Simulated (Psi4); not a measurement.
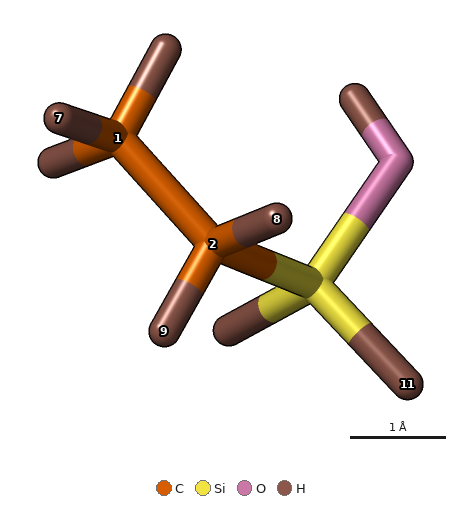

The structure as given in the input (stick view, seen at a tilt; atoms are numbered from 1 in the order of the input). Bond lengths as drawn: C–C 1.53 Å, C–H 1.09 to 1.10 Å, C–Si 1.87 Å, H–O 0.96 Å, H–Si 1.48 to 1.49 Å and O–Si 1.65 Å.

Property calculation of C₂H₈OSi

- system: C₂H₈OSi, SMILES CC[SiH2]O
- method: M06-2X/aug-pcseg-0, RKS (Psi4 1.11)

The geometry comes from this level: PBE0-D4/def2-TZVP.

**Input (run.py)**
```python
import psi4

psi4.set_memory('1600 MB')
psi4.set_num_threads(1)
psi4.core.set_output_file('c2h8osi.out', False)

mol = psi4.geometry("""
0 1
C     -1.462000    -0.315100    -0.130400
C     -0.193100    -0.595200     0.670600
Si     1.348100     0.138200    -0.088600
O      1.258000     1.782700    -0.229600
H     -1.384700    -0.701300    -1.150800
H     -1.659100     0.758300    -0.198700
H     -2.341400    -0.775300     0.326800
H     -0.292100    -0.210900     1.691700
H     -0.031100    -1.675800     0.767200
H      1.555800    -0.473500    -1.435500
H      2.530600    -0.124900     0.769100
H      0.748100     2.137600    -0.957900
symmetry c1
""")

psi4.set_options({
    'reference': 'rks',
    'puream': True,
    'scf_type': 'pk',
    'dft_radial_points': 99,
    'dft_spherical_points': 590,
})

e, wfn = psi4.energy('m06-2x/aug-pcseg-0', return_wfn=True)
psi4.oeprop(wfn, 'DIPOLE', 'QUADRUPOLE', 'MULLIKEN_CHARGES', 'LOWDIN_CHARGES')
print(f'total energy {e:.8f} hartree = {e * 27.211386:.5f} eV')
```

Hardware: 1 thread of Intel Xeon @ 2.50GHz (Skylake/Cascade Lake), 16 GiB of memory available, shared host.

Launched with:
```bash
python run.py
```

**Output**
```
=> Loading Basis Set <=

    Name: AUG-PCSEG-0
    Role: ORBITAL
    Keyword: BASIS

         ---------------------------------------------------------
                                   SCF
                              RKS Reference
                        1 Threads,   1525 MiB Core
         ---------------------------------------------------------

  ==> Geometry <==

    Molecular point group: c1
    Full point group: C1

    Geometry (in Angstrom), charge = 0, multiplicity = 1:

       Center              X                  Y                   Z               Mass
    ------------   -----------------  -----------------  -----------------  -----------------
         C           -1.949875734578    -0.583173326265    -0.132262840328    12.000000000000
         C           -0.680975734578    -0.863273326265     0.668737159672    12.000000000000
         SI           0.860224265422    -0.129873326265    -0.090462840328    27.976926534650
         O            0.770124265422     1.514626673735    -0.231462840328    15.994914619570
         H           -1.872575734578    -0.969373326265    -1.152662840328     1.007825032230
         H           -2.146975734578     0.490226673735    -0.200562840328     1.007825032230
         H           -2.829275734578    -1.043373326265     0.324937159672     1.007825032230
         H           -0.779975734578    -0.478973326265     1.689837159672     1.007825032230
         H           -0.518975734578    -1.943873326265     0.765337159672     1.007825032230
         H            1.067924265422    -0.741573326265    -1.437362840328     1.007825032230
         H            2.042724265422    -0.392973326265     0.767237159672     1.007825032230
         H            0.260224265422     1.869526673735    -0.959762840328     1.007825032230

  Running in c1 symmetry.

  Rotational constants: A =      0.33565  B =      0.11976  C =      0.09986 [cm^-1]
  Rotational constants: A =  10062.48629  B =   3590.37943  C =   2993.63283 [MHz]
  Nuclear repulsion =  176.424078165349016

  Charge       = 0
  Multiplicity = 1
  Electrons    = 42
  Nalpha       = 21
  Nbeta        = 21

  ==> Algorithm <==

  SCF Algorithm Type is PK.
  DIIS enabled.
  MOM disabled.
  Fractional occupation disabled.
  Guess Type is SAD.
  Energy threshold   = 1.00e-06
  Density threshold  = 1.00e-06
  Integral threshold = 1.00e-12

  ==> Primary Basis <==

  Basis Set: AUG-PCSEG-0
    Blend: AUG-PCSEG-0
    Number of shells: 54
    Number of basis functions: 80
    Number of Cartesian functions: 80
    Spherical Harmonics?: true
    Max angular momentum: 1

  ==> DFT Potential <==

   => LibXC <=

    Version 7.1.2

   => Composite Functional: M06-2X <=

    Deriv               =              1
    GGA                 =           TRUE
    Meta                =           TRUE

    Exchange Hybrid     =           TRUE
    MP2 Hybrid          =          FALSE

   => Exchange Functionals <=

    1.0000   XC_HYB_MGGA_X_M06_2X

   => Exact (HF) Exchange <=

    0.5400               HF

   => Correlation Functionals <=

    1.0000   XC_MGGA_C_M06_2X

   => LibXC Density Thresholds  <==

    XC_MGGA_C_M06_2X:  1.00E-12
    XC_HYB_MGGA_X_M06_2X:  1.00E-15

   => Molecular Quadrature <=

    Radial Scheme          =       TREUTLER
    Pruning Scheme         =           NONE
    Nuclear Scheme         =       TREUTLER

    Blocking Scheme        =         OCTREE
    BS radius alpha        =              1
    Pruning alpha          =              1
    Radial Points          =             99
    Spherical Points       =            590
    Total Points           =         663075
    Total Blocks           =           4613
    Max Points             =            256
    Max Functions          =             78
    Weights Tolerance      =       1.00E-15

  ==> Integral Setup <==

  Using in-core PK algorithm.
   Calculation information:
      Number of atoms:                  12
      Number of AO shells:              54
      Number of primitives:             82
      Number of atomic orbitals:        80
      Number of basis functions:        80

      Integral cutoff                 1.00e-12
      Number of threads:                 1

  Performing in-core PK
  Using 10500840 doubles for integral storage.
  We computed 1064229 shell quartets total.
  Whereas there are 1103355 unique shell quartets.

  ==> DiskJK: Disk-Based J/K Matrices <==

    J tasked:                  Yes
    K tasked:                  Yes
    wK tasked:                  No
    Memory [MiB]:              312
    Schwarz Cutoff:          1E-12

  Cached 20.0% of DFT collocation blocks in 0.647 [GiB].

  Minimum eigenvalue in the overlap matrix is 1.3382422242E-04.
  Reciprocal condition number of the overlap matrix is 1.0945007600E-05.
    Using symmetric orthogonalization.

  ==> Pre-Iterations <==

  SCF Guess: Superposition of Atomic Densities via on-the-fly atomic UHF (no occupation information).

   -------------------------
    Irrep   Nso     Nmo
   -------------------------
     A         80      80
   -------------------------
    Total      80      80
   -------------------------

  ==> Iterations <==

                        Total Energy        Delta E     RMS |[F,P]|

   @RKS iter SAD:  -444.43844984203633   -4.44438e+02   0.00000e+00
   @RKS iter   1:  -444.54399830283262   -1.05548e-01   1.13811e-02 DIIS/ADIIS
   @RKS iter   2:  -444.54183258576654    2.16572e-03   1.14847e-02 DIIS/ADIIS
   @RKS iter   3:  -444.91725347811723   -3.75421e-01   1.19018e-03 DIIS/ADIIS
   @RKS iter   4:  -444.91975078433495   -2.49731e-03   5.14154e-04 DIIS/ADIIS
   @RKS iter   5:  -444.92050192717238   -7.51143e-04   5.12735e-05 DIIS
   @RKS iter   6:  -444.92051065406963   -8.72690e-06   1.73553e-05 DIIS
   @RKS iter   7:  -444.92051163651234   -9.82443e-07   4.06044e-06 DIIS
   @RKS iter   8:  -444.92051169898139   -6.24690e-08   8.11707e-07 DIIS
  Energy and wave function converged.

  ==> Post-Iterations <==

   Electrons on quadrature grid:
      Ntotal   =   42.0000041119 ; deviation = 4.112e-06

    Orbital Energies [Eh]
    ---------------------

    Doubly Occupied:

       1A    -67.019841     2A    -19.648044     3A    -10.552450
       4A    -10.546467     5A     -5.510481     6A     -3.909794
       7A     -3.908030     8A     -3.907754     9A     -1.142335
      10A     -0.869569    11A     -0.721285    12A     -0.645645
      13A     -0.554014    14A     -0.526400    15A     -0.500002
      16A     -0.467943    17A     -0.444077    18A     -0.430986
      19A     -0.421682    20A     -0.384206    21A     -0.354484

    Virtual:

      22A     -0.007661    23A      0.004044    24A      0.018804
      25A      0.020908    26A      0.035810    27A      0.037217
      28A      0.041801    29A      0.055975    30A      0.063579
      31A      0.070254    32A      0.074506    33A      0.092678
      34A      0.108884    35A      0.122249    36A      0.130013
      37A      0.140537    38A      0.143812    39A      0.158241
      40A      0.160734    41A      0.167730    42A      0.172646
      43A      0.187148    44A      0.193483    45A      0.218411
      46A      0.228421    47A      0.244768    48A      0.258514
      49A      0.264254    50A      0.287970    51A      0.298127
      52A      0.321969    53A      0.337946    54A      0.353777
      55A      0.385435    56A      0.405317    57A      0.484717
      58A      0.731465    59A      0.771977    60A      0.828244
      61A      0.842658    62A      0.871547    63A      0.882418
      64A      0.890311    65A      0.923970    66A      0.960709
      67A      0.974255    68A      1.025713    69A      1.031290
      70A      1.045020    71A      1.076691    72A      1.084051
      73A      1.100119    74A      1.138945    75A      1.142990
      76A      1.224761    77A      1.536208    78A      1.756724
      79A      1.791299    80A      1.880912

    Final Occupation by Irrep:
              A
    DOCC [    21 ]
    NA   [    21 ]
    NB   [    21 ]

  @RKS Final Energy:  -444.92051169898139

   => Energetics <=

    Nuclear Repulsion Energy =            176.4240781653490160
    One-Electron Energy =                -960.8229343013397283
    Two-Electron Energy =                 360.1624435827644106
    DFT Exchange-Correlation Energy =     -20.6840991457550309
    Empirical Dispersion Energy =           0.0000000000000000
    VV10 Nonlocal Energy =                  0.0000000000000000
    Total Energy =                       -444.9205116989813860

Computation Completed

Properties will be evaluated at   0.000000,   0.000000,   0.000000 [a0]

Properties computed using the SCF density matrix

 Multipole Moments:

 ------------------------------------------------------------------------------------
     Multipole            Electronic (a.u.)      Nuclear  (a.u.)        Total (a.u.)
 ------------------------------------------------------------------------------------

 L = 1.  Multiply by 2.5417464519 to convert [e a0] to [Debye]
 Dipole X            :          3.8808284           -4.4557490           -0.5749207
 Dipole Y            :          2.5286060           -3.0051931           -0.4765871
 Dipole Z            :         -0.2302459           -0.1933932           -0.4236391
 Magnitude           :                                                    0.8585681

 ------------------------------------------------------------------------------------

	total time  =         42 seconds =       0.70 minutes

Properties will be evaluated at   0.000000,   0.000000,   0.000000 [a0]
OEProp: No title given, name of density matrix used for the following properties is 'SCF density'

 Multipole Moments:

 ------------------------------------------------------------------------------------
     Multipole            Electronic (a.u.)      Nuclear  (a.u.)        Total (a.u.)
 ------------------------------------------------------------------------------------

 L = 1.  Multiply by 2.5417464519 to convert [e a0] to [Debye]
 Dipole X            :          3.8808284           -4.4557490           -0.5749207
 Dipole Y            :          2.5286060           -3.0051931           -0.4765871
 Dipole Z            :         -0.2302459           -0.1933932           -0.4236391
 Magnitude           :                                                    0.8585681

 L = 2.  Multiply by 1.3450342976 to convert [e a0^2] to [Debye ang]
 Quadrupole XX       :       -252.9698393          225.2571887          -27.7126506
 Quadrupole XY       :        -81.1708525           78.9432563           -2.2275961
 Quadrupole XZ       :         14.0741193          -14.1538667           -0.0797474
 Quadrupole YY       :       -154.7771987          127.0480067          -27.7291921
 Quadrupole YZ       :         27.1289616          -29.5976067           -2.4686451
 Quadrupole ZZ       :        -67.7216067           42.2204429          -25.5011639
 Traceless XX        :        -94.4802910           93.7486426           -0.7316484
 Traceless YY        :          3.7123495           -4.4605394           -0.7481899
 Traceless ZZ        :         90.7679415          -89.2881032            1.4798383

 ------------------------------------------------------------------------------------
  Mulliken Charges: (a.u.)
   Center  Symbol    Alpha    Beta     Spin     Total
       1     C     3.45664  3.45664  0.00000 -0.91328
       2     C     3.47606  3.47606  0.00000 -0.95211
       3    SI     6.48969  6.48969  0.00000  1.02062
       4     O     4.45929  4.45929  0.00000 -0.91858
       5     H     0.35942  0.35942  0.00000  0.28117
       6     H     0.36355  0.36355  0.00000  0.27291
       7     H     0.36303  0.36303  0.00000  0.27394
       8     H     0.32619  0.32619  0.00000  0.34762
       9     H     0.35919  0.35919  0.00000  0.28163
      10     H     0.55852  0.55852  0.00000 -0.11703
      11     H     0.51436  0.51436  0.00000 -0.02871
      12     H     0.27408  0.27408  0.00000  0.45184

   Total alpha = 21.00000, Total beta = 21.00000, Total charge =  0.00000

  Lowdin Charges: (a.u.)
   Center  Symbol    Alpha    Beta     Spin     Total
       1     C     3.21850  3.21850  0.00000 -0.43699
       2     C     3.36415  3.36415  0.00000 -0.72830
       3    SI     6.43782  6.43782  0.00000  1.12437
       4     O     4.46308  4.46308  0.00000 -0.92615
       5     H     0.42657  0.42657  0.00000  0.14686
       6     H     0.42730  0.42730  0.00000  0.14541
       7     H     0.42420  0.42420  0.00000  0.15161
       8     H     0.41480  0.41480  0.00000  0.17040
       9     H     0.41849  0.41849  0.00000  0.16302
      10     H     0.54250  0.54250  0.00000 -0.08500
      11     H     0.53669  0.53669  0.00000 -0.07338
      12     H     0.32592  0.32592  0.00000  0.34816

  Total alpha = 21.00000, Total beta = 21.00000, Total charge =  0.00000
```

**Standard output**
```
total energy -444.92051170 hartree = -12106.90378 eV
```

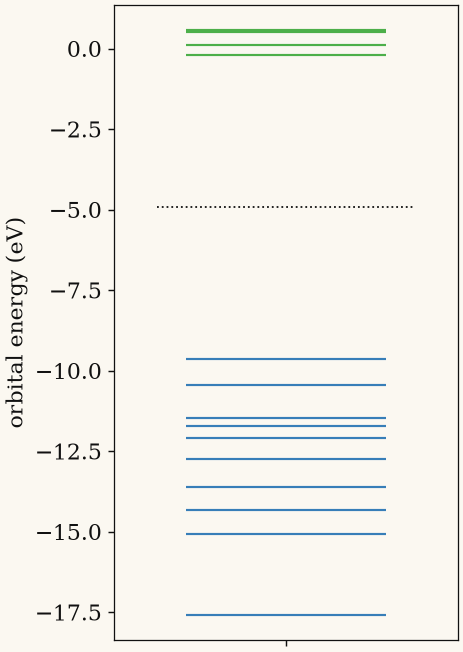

Orbital energies near the frontier; the dotted line parts filled from empty levels, and levels within 0.02 eV of each other stand side by side. Highest filled −9.65 eV, lowest empty −0.21 eV, 9.44 eV apart.

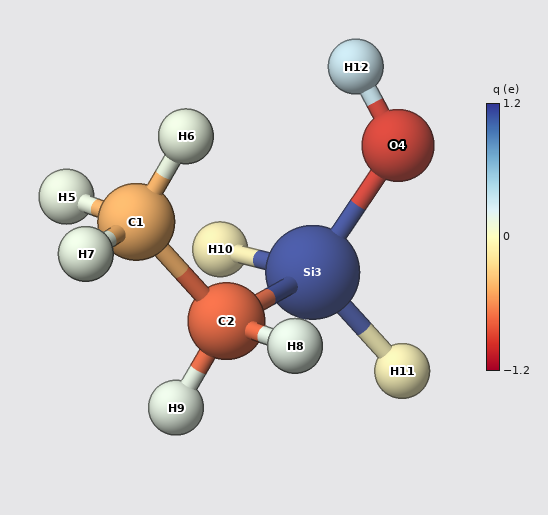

Löwdin charges, as the colour of each atom (ball-and-stick view, seen at a tilt; atoms are numbered from 1 in the order of the input). By element: C −0.73 to −0.44, Si +1.12, O −0.93 and H −0.09 to +0.35 e.

**Summary**

```csv
quantity,value
outcome,converged
total energy,−444.920512 hartree
basis functions,80
HOMO,−9.65 eV
LUMO,−0.21 eV
dipole moment,2.18 D
wall time,44 s
peak memory,0.99 GiB
```
